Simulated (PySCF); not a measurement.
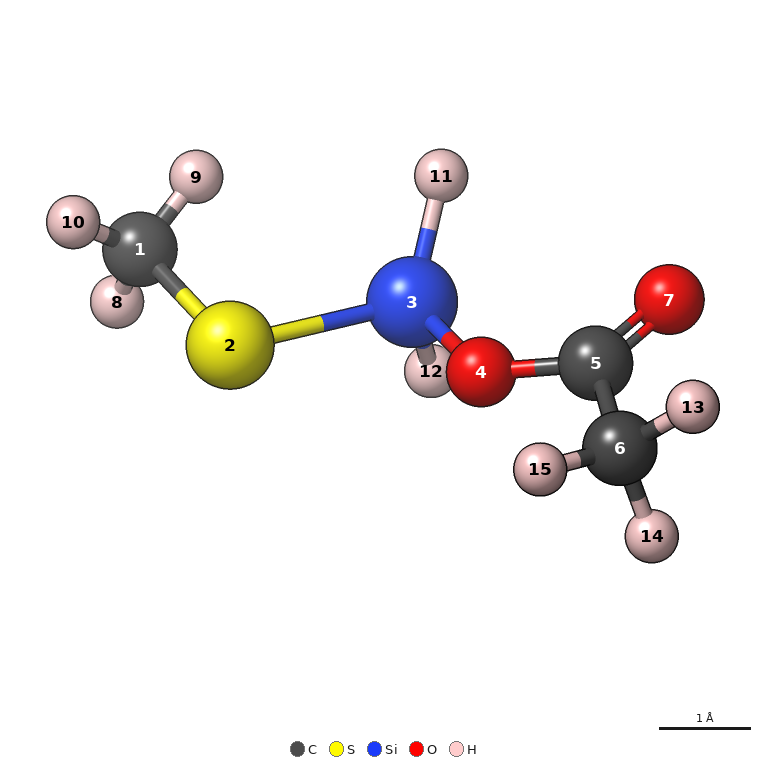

The view is orthographic, and the bar gives the scale. Geometry: a frame of a GFN2-xTB molecular-dynamics simulation, not a minimum.

Reconstruct the coordinates (Å) as seen: x to the right, y up, z towards the viewer, origin at the mean of the atomic positions.

```xyz
15
C3H8O2SSi
C   -3.09   0.96  -1.27
S   -2.09  -0.10  -0.11
Si  -0.08   0.37  -0.89
O    0.68  -0.40   0.37
C    1.94  -0.30   0.76
C    2.21  -1.24   1.88
O    2.76   0.40   0.25
H   -3.34   0.38  -2.12
H   -2.46   1.76  -1.51
H   -3.82   1.26  -0.59
H    0.24   1.77  -1.01
H    0.13  -0.39  -2.13
H    3.02  -0.78   2.47
H    2.56  -2.21   1.42
H    1.33  -1.47   2.47
```

The PBE0/pcSseg-1 NMR shielding run behind this (15 atoms in its input) took 66 s (wall time) on one thread (processor not recorded).
